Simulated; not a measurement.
# Run report: C2H8GeO2, molecular dynamics (part 1 of 5)

The run: molecular dynamics of C2H8GeO2. Method and program: RKS revPBE/def2-SVP.

It belongs to a series of runs on one base structure; here: dynamics from the highest image of the converged band. Figures and captions count atoms from 1; the log counts them from 0 in places.

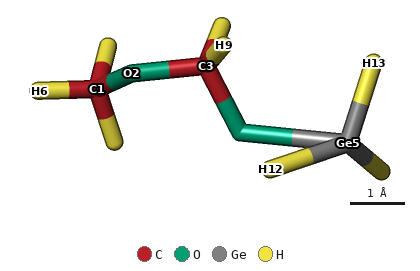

**Figure 1.** The starting structure (stick view, seen at a tilt; atoms are numbered from 1 in the order of the input). Sticks mark near contacts. Bond lengths as drawn: C–H 1.11 to 1.12 Å, C–O 1.39 to 1.43 Å, Ge–H 1.57 to 1.64 Å and Ge–O 2.07 Å.

The input
```yaml
crystal:
  periodic: [false, false, false]
  atoms:
    - { symbol: C, position_ang: [-1.878554, -0.247116, 1.23335] }
    - { symbol: O, position_ang: [-1.468806, 0.679243, 0.229186] }
    - { symbol: C, position_ang: [-0.394791, 0.251691, -0.549056] }
    - { symbol: O, position_ang: [0.811225, 0.173309, 0.21326] }
    - { symbol: Ge, position_ang: [2.604533, 0.250615, -0.822368] }
    - { symbol: H, position_ang: [-2.763901, 0.190287, 1.734258] }
    - { symbol: H, position_ang: [-1.082209, -0.420503, 1.989293] }
    - { symbol: H, position_ang: [-2.166375, -1.230697, 0.789964] }
    - { symbol: H, position_ang: [-0.307317, 0.992318, -1.378149] }
    - { symbol: H, position_ang: [-0.577186, -0.766875, -0.986365] }
    - { symbol: H, position_ang: [3.376935, -0.983983, -0.233389] }
    - { symbol: H, position_ang: [1.685599, 1.282896, 0.062882] }
    - { symbol: H, position_ang: [2.181246, -0.205886, -2.268365] }
basis:
  gaussian: { orbitals: def2-SVP }
hamiltonian:
  xc: revpbe
md:
  timestep: 0.5
  n_steps: 200
  ensemble: nve
  temperature: 100.0
  initial_velocities: maxwell_boltzmann
  seed: 5338
```

Run on 2 threads of AMD EPYC (Zen 5), 16 GiB of memory available, shared host.

Command:
```bash
dft run input.yaml --threads 2 --pin off --max-ram 3072MiB --backend cpu --events-out ev --progress --plain --runs-dir out
```

Log
```
Engine: dft, x86_64-unknown-linux-gnu
Functional definition: revPBE
  parameter kappa = 1.245
  parameter beta = 0.06672455060314922
  exchange = pbe_x(kappa = kappa, mu = beta*pi^2/3)
  correlation = pbe_c(beta = beta)
1417 factors; their error is unknown
mean field evaluation 1: about -62787.4324 eV, gradient 6.3e1 eV
mean field evaluation 2: about -62707.5274 eV, gradient 1.9e2 eV
mean field evaluation 4: about -62794.6016 eV, gradient 2.6e1 eV
mean field evaluation 8: about -62796.0485 eV, gradient 1.8e-1 eV
mean field evaluation 16: about -62795.9732 eV, gradient 1.7e-3 eV
mean field -62795.97319084 eV, -2307.7094501241 hartree, gradient 5.7e-5 eV, S^2 0.000000; 0 other end points of the search recorded, 0 dependent functions left out
the calculation of the forces begins
reference -62795.97323878 eV, -2307.7094518856 hartree; 34, 34 occupied and 94, 94 virtual orbitals, 1417 factors
md step     0: t =     0.00 fs  T =   100.0 K  F+E_penalty+E_count = -62795.97319084 eV  E_kin = 0.142186 eV  conserved = -62795.83100485 eV  (30 SCF iters)
these checks for a lower state are left out or cut short: starts, cluster_reference, orbital_swaps, neighbouring_geometries, increment
1417 factors; their error is unknown
mean field -62795.97092175 eV, -2307.7093667365 hartree, gradient 1.1e-5 eV, S^2 0.000000; 0 other end points of the search recorded, 0 dependent functions left out
the calculation of the forces begins
reference -62795.97096965 eV, -2307.7093684967 hartree; 34, 34 occupied and 94, 94 virtual orbitals, 1417 factors
md step     1: t =     0.50 fs  T =    98.4 K  F+E_penalty+E_count = -62795.97092175 eV  E_kin = 0.139954 eV  conserved = -62795.83096748 eV  (33 SCF iters)
[... from here on the SCF iterations and repeated set-up lines of each step are left out, up to the last step ...]
md step     2: t =     1.00 fs  T =    94.1 K  F+E_penalty+E_count = -62795.96463505 eV  E_kin = 0.133755 eV  conserved = -62795.83088038 eV  (33 SCF iters)
md step     3: t =     1.50 fs  T =    87.9 K  F+E_penalty+E_count = -62795.95567968 eV  E_kin = 0.124912 eV  conserved = -62795.83076742 eV  (33 SCF iters)
md step     4: t =     2.00 fs  T =    81.0 K  F+E_penalty+E_count = -62795.94582072 eV  E_kin = 0.115165 eV  conserved = -62795.83065541 eV  (33 SCF iters)
md step     5: t =     2.50 fs  T =    74.7 K  F+E_penalty+E_count = -62795.93680915 eV  E_kin = 0.106239 eV  conserved = -62795.83056986 eV  (33 SCF iters)
md step     6: t =     3.00 fs  T =    70.0 K  F+E_penalty+E_count = -62795.92999334 eV  E_kin = 0.099467 eV  conserved = -62795.83052655 eV  (34 SCF iters)
md step     7: t =     3.50 fs  T =    67.2 K  F+E_penalty+E_count = -62795.92605768 eV  E_kin = 0.095525 eV  conserved = -62795.83053220 eV  (34 SCF iters)
md step     8: t =     4.00 fs  T =    66.3 K  F+E_penalty+E_count = -62795.92491701 eV  E_kin = 0.094335 eV  conserved = -62795.83058194 eV  (34 SCF iters)
md step     9: t =     4.50 fs  T =    66.9 K  F+E_penalty+E_count = -62795.92578912 eV  E_kin = 0.095128 eV  conserved = -62795.83066148 eV  (34 SCF iters)
md step    10: t =     5.00 fs  T =    68.0 K  F+E_penalty+E_count = -62795.92742801 eV  E_kin = 0.096680 eV  conserved = -62795.83074840 eV  (33 SCF iters)
md step    11: t =     5.50 fs  T =    68.7 K  F+E_penalty+E_count = -62795.92848257 eV  E_kin = 0.097666 eV  conserved = -62795.83081667 eV  (34 SCF iters)
md step    12: t =     6.00 fs  T =    68.3 K  F+E_penalty+E_count = -62795.92790766 eV  E_kin = 0.097064 eV  conserved = -62795.83084323 eV  (34 SCF iters)
md step    13: t =     6.50 fs  T =    66.5 K  F+E_penalty+E_count = -62795.92532406 eV  E_kin = 0.094510 eV  conserved = -62795.83081448 eV  (34 SCF iters)
md step    14: t =     7.00 fs  T =    63.6 K  F+E_penalty+E_count = -62795.92121475 eV  E_kin = 0.090480 eV  conserved = -62795.83073458 eV  (34 SCF iters)
md step    15: t =     7.50 fs  T =    60.6 K  F+E_penalty+E_count = -62795.91685701 eV  E_kin = 0.086232 eV  conserved = -62795.83062524 eV  (34 SCF iters)
md step    16: t =     8.00 fs  T =    58.7 K  F+E_penalty+E_count = -62795.91397597 eV  E_kin = 0.083455 eV  conserved = -62795.83052132 eV  (34 SCF iters)
md step    17: t =     8.50 fs  T =    58.9 K  F+E_penalty+E_count = -62795.91420294 eV  E_kin = 0.083745 eV  conserved = -62795.83045808 eV  (31 SCF iters)
md step    18: t =     9.00 fs  T =    61.9 K  F+E_penalty+E_count = -62795.91852900 eV  E_kin = 0.088072 eV  conserved = -62795.83045746 eV  (33 SCF iters)
md step    19: t =     9.50 fs  T =    67.8 K  F+E_penalty+E_count = -62795.92696875 eV  E_kin = 0.096450 eV  conserved = -62795.83051831 eV  (33 SCF iters)
md step    20: t =    10.00 fs  T =    75.9 K  F+E_penalty+E_count = -62795.93857757 eV  E_kin = 0.107962 eV  conserved = -62795.83061588 eV  (33 SCF iters)
md step    21: t =    10.50 fs  T =    85.2 K  F+E_penalty+E_count = -62795.95182185 eV  E_kin = 0.121106 eV  conserved = -62795.83071566 eV  (33 SCF iters)
md step    22: t =    11.00 fs  T =    94.5 K  F+E_penalty+E_count = -62795.96513593 eV  E_kin = 0.134355 eV  conserved = -62795.83078126 eV  (33 SCF iters)
md step    23: t =    11.50 fs  T =   103.2 K  F+E_penalty+E_count = -62795.97747120 eV  E_kin = 0.146679 eV  conserved = -62795.83079257 eV  (33 SCF iters)
md step    24: t =    12.00 fs  T =   111.0 K  F+E_penalty+E_count = -62795.98863310 eV  E_kin = 0.157887 eV  conserved = -62795.83074573 eV  (33 SCF iters)
md step    25: t =    12.50 fs  T =   118.6 K  F+E_penalty+E_count = -62795.99934481 eV  E_kin = 0.168691 eV  conserved = -62795.83065364 eV  (33 SCF iters)
md step    26: t =    13.00 fs  T =   127.0 K  F+E_penalty+E_count = -62796.01105411 eV  E_kin = 0.180515 eV  conserved = -62795.83053914 eV  (33 SCF iters)
md step    27: t =    13.50 fs  T =   137.3 K  F+E_penalty+E_count = -62796.02558127 eV  E_kin = 0.195154 eV  conserved = -62795.83042733 eV  (33 SCF iters)
md step    28: t =    14.00 fs  T =   150.8 K  F+E_penalty+E_count = -62796.04472134 eV  E_kin = 0.214381 eV  conserved = -62795.83033991 eV  (33 SCF iters)
md step    29: t =    14.50 fs  T =   168.5 K  F+E_penalty+E_count = -62796.06989768 eV  E_kin = 0.239606 eV  conserved = -62795.83029187 eV  (33 SCF iters)
md step    30: t =    15.00 fs  T =   191.0 K  F+E_penalty+E_count = -62796.10192931 eV  E_kin = 0.271641 eV  conserved = -62795.83028798 eV  (33 SCF iters)
md step    31: t =    15.50 fs  T =   218.5 K  F+E_penalty+E_count = -62796.14095102 eV  E_kin = 0.310627 eV  conserved = -62795.83032388 eV  (33 SCF iters)
md step    32: t =    16.00 fs  T =   250.4 K  F+E_penalty+E_count = -62796.18648724 eV  E_kin = 0.356101 eV  conserved = -62795.83038652 eV  (33 SCF iters)
md step    33: t =    16.50 fs  T =   286.4 K  F+E_penalty+E_count = -62796.23766489 eV  E_kin = 0.407208 eV  conserved = -62795.83045688 eV  (33 SCF iters)
md step    34: t =    17.00 fs  T =   325.6 K  F+E_penalty+E_count = -62796.29352201 eV  E_kin = 0.463008 eV  conserved = -62795.83051351 eV  (33 SCF iters)
md step    35: t =    17.50 fs  T =   367.7 K  F+E_penalty+E_count = -62796.35334727 eV  E_kin = 0.522807 eV  conserved = -62795.83054030 eV  (33 SCF iters)
md step    36: t =    18.00 fs  T =   412.4 K  F+E_penalty+E_count = -62796.41695073 eV  E_kin = 0.586422 eV  conserved = -62795.83052909 eV  (30 SCF iters)
md step    37: t =    18.50 fs  T =   460.2 K  F+E_penalty+E_count = -62796.48477838 eV  E_kin = 0.654289 eV  conserved = -62795.83048900 eV  (32 SCF iters)
md step    38: t =    19.00 fs  T =   511.5 K  F+E_penalty+E_count = -62796.55777664 eV  E_kin = 0.727331 eV  conserved = -62795.83044520 eV  (32 SCF iters)
md step    39: t =    19.50 fs  T =   567.3 K  F+E_penalty+E_count = -62796.63700334 eV  E_kin = 0.806568 eV  conserved = -62795.83043489 eV  (32 SCF iters)
md step    40: t =    20.00 fs  T =   627.7 K  F+E_penalty+E_count = -62796.72306466 eV  E_kin = 0.892572 eV  conserved = -62795.83049235 eV  (31 SCF iters)
md step    41: t =    20.50 fs  T =   692.7 K  F+E_penalty+E_count = -62796.81556807 eV  E_kin = 0.984928 eV  conserved = -62795.83064048 eV  (31 SCF iters)
md step    42: t =    21.00 fs  T =   760.9 K  F+E_penalty+E_count = -62796.91277545 eV  E_kin = 1.081898 eV  conserved = -62795.83087755 eV  (31 SCF iters)
md step    43: t =    21.50 fs  T =   830.2 K  F+E_penalty+E_count = -62797.01162026 eV  E_kin = 1.180446 eV  conserved = -62795.83117472 eV  (32 SCF iters)
md step    44: t =    22.00 fs  T =   897.9 K  F+E_penalty+E_count = -62797.10812255 eV  E_kin = 1.276636 eV  conserved = -62795.83148671 eV  (32 SCF iters)
md step    45: t =    22.50 fs  T =   960.9 K  F+E_penalty+E_count = -62797.19806623 eV  E_kin = 1.366301 eV  conserved = -62795.83176550 eV  (32 SCF iters)
md step    46: t =    23.00 fs  T =  1016.8 K  F+E_penalty+E_count = -62797.27771581 eV  E_kin = 1.445739 eV  conserved = -62795.83197667 eV  (31 SCF iters)
md step    47: t =    23.50 fs  T =  1063.6 K  F+E_penalty+E_count = -62797.34435866 eV  E_kin = 1.512259 eV  conserved = -62795.83209995 eV  (31 SCF iters)
md step    48: t =    24.00 fs  T =  1100.3 K  F+E_penalty+E_count = -62797.39658727 eV  E_kin = 1.564450 eV  conserved = -62795.83213773 eV  (31 SCF iters)
md step    49: t =    24.50 fs  T =  1126.8 K  F+E_penalty+E_count = -62797.43427607 eV  E_kin = 1.602171 eV  conserved = -62795.83210497 eV  (31 SCF iters)
md step    50: t =    25.00 fs  T =  1143.8 K  F+E_penalty+E_count = -62797.45833651 eV  E_kin = 1.626310 eV  conserved = -62795.83202649 eV  (30 SCF iters)
md step    51: t =    25.50 fs  T =  1152.3 K  F+E_penalty+E_count = -62797.47032868 eV  E_kin = 1.638399 eV  conserved = -62795.83192997 eV  (30 SCF iters)
md step    52: t =    26.00 fs  T =  1153.6 K  F+E_penalty+E_count = -62797.47203054 eV  E_kin = 1.640193 eV  conserved = -62795.83183784 eV  (30 SCF iters)
md step    53: t =    26.50 fs  T =  1148.7 K  F+E_penalty+E_count = -62797.46507410 eV  E_kin = 1.633307 eV  conserved = -62795.83176692 eV  (30 SCF iters)
md step    54: t =    27.00 fs  T =  1138.6 K  F+E_penalty+E_count = -62797.45069804 eV  E_kin = 1.618975 eV  conserved = -62795.83172352 eV  (31 SCF iters)
md step    55: t =    27.50 fs  T =  1123.8 K  F+E_penalty+E_count = -62797.42965970 eV  E_kin = 1.597957 eV  conserved = -62795.83170305 eV  (30 SCF iters)
md step    56: t =    28.00 fs  T =  1104.6 K  F+E_penalty+E_count = -62797.40231470 eV  E_kin = 1.570622 eV  conserved = -62795.83169299 eV  (30 SCF iters)
md step    57: t =    28.50 fs  T =  1081.1 K  F+E_penalty+E_count = -62797.36883233 eV  E_kin = 1.537159 eV  conserved = -62795.83167359 eV  (30 SCF iters)
md step    58: t =    29.00 fs  T =  1053.5 K  F+E_penalty+E_count = -62797.32950397 eV  E_kin = 1.497877 eV  conserved = -62795.83162667 eV  (30 SCF iters)
md step    59: t =    29.50 fs  T =  1022.3 K  F+E_penalty+E_count = -62797.28503797 eV  E_kin = 1.453497 eV  conserved = -62795.83154117 eV  (30 SCF iters)
md step    60: t =    30.00 fs  T =   988.4 K  F+E_penalty+E_count = -62797.23673489 eV  E_kin = 1.405316 eV  conserved = -62795.83141918 eV  (31 SCF iters)
md step    61: t =    30.50 fs  T =   953.1 K  F+E_penalty+E_count = -62797.18644808 eV  E_kin = 1.355170 eV  conserved = -62795.83127823 eV  (31 SCF iters)
md step    62: t =    31.00 fs  T =   917.9 K  F+E_penalty+E_count = -62797.13629827 eV  E_kin = 1.305149 eV  conserved = -62795.83114929 eV  (31 SCF iters)
md step    63: t =    31.50 fs  T =   884.2 K  F+E_penalty+E_count = -62797.08820407 eV  E_kin = 1.257141 eV  conserved = -62795.83106328 eV  (31 SCF iters)
md step    64: t =    32.00 fs  T =   852.7 K  F+E_penalty+E_count = -62797.04340133 eV  E_kin = 1.212361 eV  conserved = -62795.83104045 eV  (31 SCF iters)
md step    65: t =    32.50 fs  T =   823.6 K  F+E_penalty+E_count = -62797.00213840 eV  E_kin = 1.171058 eV  conserved = -62795.83108058 eV  (31 SCF iters)
md step    66: t =    33.00 fs  T =   796.5 K  F+E_penalty+E_count = -62796.96368975 eV  E_kin = 1.132529 eV  conserved = -62795.83116061 eV  (31 SCF iters)
md step    67: t =    33.50 fs  T =   770.4 K  F+E_penalty+E_count = -62796.92670556 eV  E_kin = 1.095459 eV  conserved = -62795.83124636 eV  (31 SCF iters)
md step    68: t =    34.00 fs  T =   744.4 K  F+E_penalty+E_count = -62796.88976046 eV  E_kin = 1.058460 eV  conserved = -62795.83130079 eV  (31 SCF iters)
md step    69: t =    34.50 fs  T =   717.8 K  F+E_penalty+E_count = -62796.85192110 eV  E_kin = 1.020621 eV  conserved = -62795.83129984 eV  (31 SCF iters)
md step    70: t =    35.00 fs  T =   690.6 K  F+E_penalty+E_count = -62796.81313326 eV  E_kin = 0.981896 eV  conserved = -62795.83123689 eV  (31 SCF iters)
md step    71: t =    35.50 fs  T =   663.4 K  F+E_penalty+E_count = -62796.77433053 eV  E_kin = 0.943208 eV  conserved = -62795.83112251 eV  (31 SCF iters)
md step    72: t =    36.00 fs  T =   637.4 K  F+E_penalty+E_count = -62796.73726031 eV  E_kin = 0.906277 eV  conserved = -62795.83098288 eV  (31 SCF iters)
md step    73: t =    36.50 fs  T =   614.2 K  F+E_penalty+E_count = -62796.70408993 eV  E_kin = 0.873241 eV  conserved = -62795.83084909 eV  (31 SCF iters)
md step    74: t =    37.00 fs  T =   595.1 K  F+E_penalty+E_count = -62796.67691968 eV  E_kin = 0.846168 eV  conserved = -62795.83075184 eV  (31 SCF iters)
md step    75: t =    37.50 fs  T =   581.4 K  F+E_penalty+E_count = -62796.65731046 eV  E_kin = 0.826598 eV  conserved = -62795.83071203 eV  (31 SCF iters)
md step    76: t =    38.00 fs  T =   573.3 K  F+E_penalty+E_count = -62796.64594145 eV  E_kin = 0.815201 eV  conserved = -62795.83074036 eV  (31 SCF iters)
md step    77: t =    38.50 fs  T =   570.8 K  F+E_penalty+E_count = -62796.64245748 eV  E_kin = 0.811625 eV  conserved = -62795.83083210 eV  (31 SCF iters)
md step    78: t =    39.00 fs  T =   572.9 K  F+E_penalty+E_count = -62796.64555338 eV  E_kin = 0.814587 eV  conserved = -62795.83096638 eV  (31 SCF iters)
md step    79: t =    39.50 fs  T =   578.2 K  F+E_penalty+E_count = -62796.65329670 eV  E_kin = 0.822183 eV  conserved = -62795.83111359 eV  (30 SCF iters)
md step    80: t =    40.00 fs  T =   585.4 K  F+E_penalty+E_count = -62796.66361566 eV  E_kin = 0.832380 eV  conserved = -62795.83123564 eV  (30 SCF iters)
md step    81: t =    40.50 fs  T =   593.3 K  F+E_penalty+E_count = -62796.67486272 eV  E_kin = 0.843561 eV  conserved = -62795.83130144 eV  (31 SCF iters)
md step    82: t =    41.00 fs  T =   601.3 K  F+E_penalty+E_count = -62796.68627816 eV  E_kin = 0.854982 eV  conserved = -62795.83129585 eV  (31 SCF iters)
md step    83: t =    41.50 fs  T =   609.7 K  F+E_penalty+E_count = -62796.69819837 eV  E_kin = 0.866970 eV  conserved = -62795.83122830 eV  (31 SCF iters)
md step    84: t =    42.00 fs  T =   619.4 K  F+E_penalty+E_count = -62796.71189001 eV  E_kin = 0.880760 eV  conserved = -62795.83112965 eV  (31 SCF iters)
md step    85: t =    42.50 fs  T =   631.6 K  F+E_penalty+E_count = -62796.72902919 eV  E_kin = 0.897981 eV  conserved = -62795.83104857 eV  (30 SCF iters)
md step    86: t =    43.00 fs  T =   647.0 K  F+E_penalty+E_count = -62796.75095887 eV  E_kin = 0.919930 eV  conserved = -62795.83102934 eV  (30 SCF iters)
md step    87: t =    43.50 fs  T =   666.0 K  F+E_penalty+E_count = -62796.77800742 eV  E_kin = 0.946910 eV  conserved = -62795.83109731 eV  (31 SCF iters)
md step    88: t =    44.00 fs  T =   687.7 K  F+E_penalty+E_count = -62796.80912413 eV  E_kin = 0.977879 eV  conserved = -62795.83124541 eV  (31 SCF iters)
md step    89: t =    44.50 fs  T =   710.7 K  F+E_penalty+E_count = -62796.84199659 eV  E_kin = 1.010559 eV  conserved = -62795.83143788 eV  (31 SCF iters)
md step    90: t =    45.00 fs  T =   732.8 K  F+E_penalty+E_count = -62796.87360668 eV  E_kin = 1.041982 eV  conserved = -62795.83162419 eV  (31 SCF iters)
md step    91: t =    45.50 fs  T =   752.0 K  F+E_penalty+E_count = -62796.90102161 eV  E_kin = 1.069265 eV  conserved = -62795.83175637 eV  (31 SCF iters)
md step    92: t =    46.00 fs  T =   766.8 K  F+E_penalty+E_count = -62796.92214456 eV  E_kin = 1.090340 eV  conserved = -62795.83180500 eV  (31 SCF iters)
md step    93: t =    46.50 fs  T =   776.7 K  F+E_penalty+E_count = -62796.93618542 eV  E_kin = 1.104420 eV  conserved = -62795.83176561 eV  (31 SCF iters)
md step    94: t =    47.00 fs  T =   782.1 K  F+E_penalty+E_count = -62796.94374359 eV  E_kin = 1.112088 eV  conserved = -62795.83165576 eV  (31 SCF iters)
md step    95: t =    47.50 fs  T =   784.2 K  F+E_penalty+E_count = -62796.94653651 eV  E_kin = 1.115028 eV  conserved = -62795.83150823 eV  (30 SCF iters)
md step    96: t =    48.00 fs  T =   784.6 K  F+E_penalty+E_count = -62796.94689399 eV  E_kin = 1.115533 eV  conserved = -62795.83136082 eV  (30 SCF iters)
md step    97: t =    48.50 fs  T =   784.8 K  F+E_penalty+E_count = -62796.94717473 eV  E_kin = 1.115929 eV  conserved = -62795.83124556 eV  (31 SCF iters)
md step    98: t =    49.00 fs  T =   786.3 K  F+E_penalty+E_count = -62796.94925496 eV  E_kin = 1.118071 eV  conserved = -62795.83118353 eV  (31 SCF iters)
md step    99: t =    49.50 fs  T =   789.8 K  F+E_penalty+E_count = -62796.95419047 eV  E_kin = 1.123008 eV  conserved = -62795.83118231 eV  (31 SCF iters)
md step   100: t =    50.00 fs  T =   795.3 K  F+E_penalty+E_count = -62796.96209970 eV  E_kin = 1.130865 eV  conserved = -62795.83123479 eV  (31 SCF iters)
md step   101: t =    50.50 fs  T =   802.4 K  F+E_penalty+E_count = -62796.97227128 eV  E_kin = 1.140949 eV  conserved = -62795.83132276 eV  (31 SCF iters)
md step   102: t =    51.00 fs  T =   810.2 K  F+E_penalty+E_count = -62796.98345441 eV  E_kin = 1.152034 eV  conserved = -62795.83142014 eV  (31 SCF iters)
md step   103: t =    51.50 fs  T =   817.8 K  F+E_penalty+E_count = -62796.99426756 eV  E_kin = 1.162767 eV  conserved = -62795.83150018 eV  (31 SCF iters)
md step   104: t =    52.00 fs  T =   824.3 K  F+E_penalty+E_count = -62797.00362388 eV  E_kin = 1.172084 eV  conserved = -62795.83153951 eV  (31 SCF iters)
md step   105: t =    52.50 fs  T =   829.6 K  F+E_penalty+E_count = -62797.01107707 eV  E_kin = 1.179549 eV  conserved = -62795.83152794 eV  (31 SCF iters)
md step   106: t =    53.00 fs  T =   833.8 K  F+E_penalty+E_count = -62797.01698217 eV  E_kin = 1.185512 eV  conserved = -62795.83147015 eV  (31 SCF iters)
md step   107: t =    53.50 fs  T =   837.7 K  F+E_penalty+E_count = -62797.02242545 eV  E_kin = 1.191043 eV  conserved = -62795.83138244 eV  (31 SCF iters)
md step   108: t =    54.00 fs  T =   842.3 K  F+E_penalty+E_count = -62797.02894520 eV  E_kin = 1.197655 eV  conserved = -62795.83129024 eV  (31 SCF iters)
md step   109: t =    54.50 fs  T =   848.8 K  F+E_penalty+E_count = -62797.03811471 eV  E_kin = 1.206893 eV  conserved = -62795.83122125 eV  (30 SCF iters)
md step   110: t =    55.00 fs  T =   858.0 K  F+E_penalty+E_count = -62797.05109650 eV  E_kin = 1.219897 eV  conserved = -62795.83119925 eV  (30 SCF iters)
md step   111: t =    55.50 fs  T =   870.0 K  F+E_penalty+E_count = -62797.06826542 eV  E_kin = 1.237027 eV  conserved = -62795.83123817 eV  (30 SCF iters)
```

The revPBE/def2-SVP dynamics run behind this (13 atoms in its input) needed 3.5 min of wall time on 2 threads of AMD EPYC 9R45 (Zen 5). The machine was shared with other jobs. The program was a development build.
